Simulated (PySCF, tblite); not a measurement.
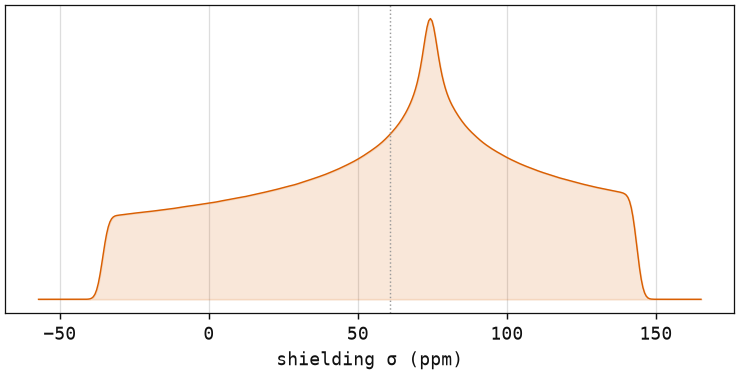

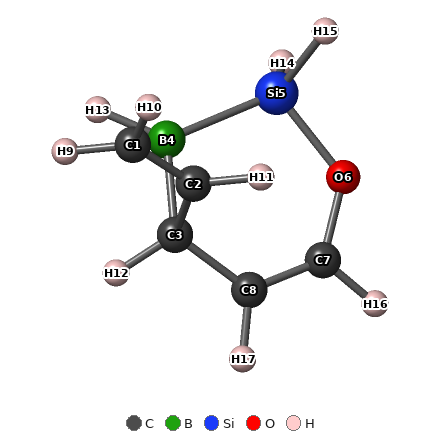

Static powder pattern (¹³C) from GIAO shielding tensors of C₅H₉BOSi, SMILES C=C[C@H]1B[SiH2]OC=C1, PBE0/pcSseg-1, PySCF 2.14.0, at a GFN2-xTB geometry (a minimum by its frequencies); absolute shielding, one fixed geometry of the isolated molecule without any motion, no dipolar terms. The dotted line is the isotropic value; skew is 3(σiso − σ22)/span.

### The pattern belongs to C2. Give the principal values, span and skew.

C2: σ11, σ22, σ33 = −36, 74, 144 ppm, isotropic 61, span 179 ppm, skew −0.23.

Known limits of this run: the tight-binding geometry is rougher than a DFT one and adds to the error; one conformer of a flexible molecule.

Timing (inputs of 17 atoms): wall time 63 s, on one thread of Arm Neoverse N1. The hosts were shared with other jobs, which can slow a run.
